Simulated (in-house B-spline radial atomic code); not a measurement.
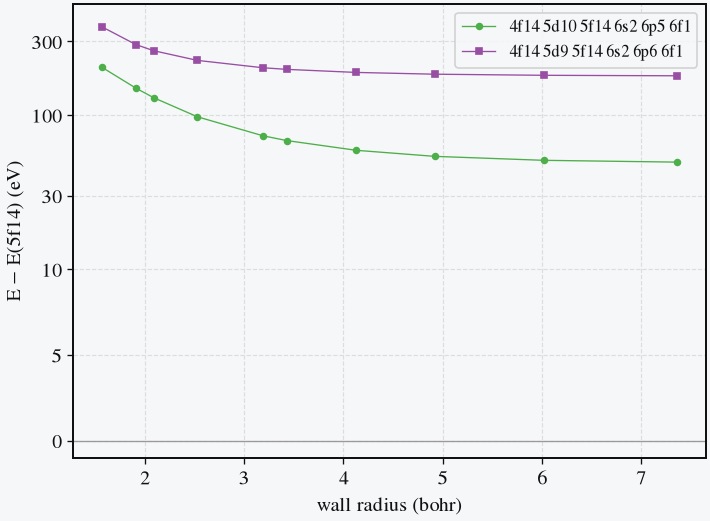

System: the lawrencium ion Lr³⁺, configuration [Rn] 5f14. It is put inside a hard spherical wall of varying radius. All numbers are computed, not measured: scalar-relativistic (spin-free one-electron X2C) PBE, spherical fractional occupations, Fermi nucleus, hard spherical wall, basis-set limit (an in-house B-spline radial code). The runs are spin-unpolarised. The plot shows the energy of other fillings against the starting one at the same radius, on a scale that is linear within ±10 eV and logarithmic beyond.

Does confinement change the order of these fillings?

Answer. Against 5f14: 4f14 5d10 5f14 6s2 6p5 6f1 lies 49.5 eV above it at 7.36 bohr and never crosses it, ending at 203.6 eV at 1.57 bohr; 4f14 5d9 5f14 6s2 6p6 6f1 lies 179.7 eV above it at 7.36 bohr and never crosses it, ending at 372.9 eV at 1.57 bohr. At the tightest wall the lowest of the fillings run is 5f14; others weren't tried.

Timing: 30 timed runs behind this took 0.08 to 0.12 s of wall time each (median 0.09 s), on one thread (processor not recorded).
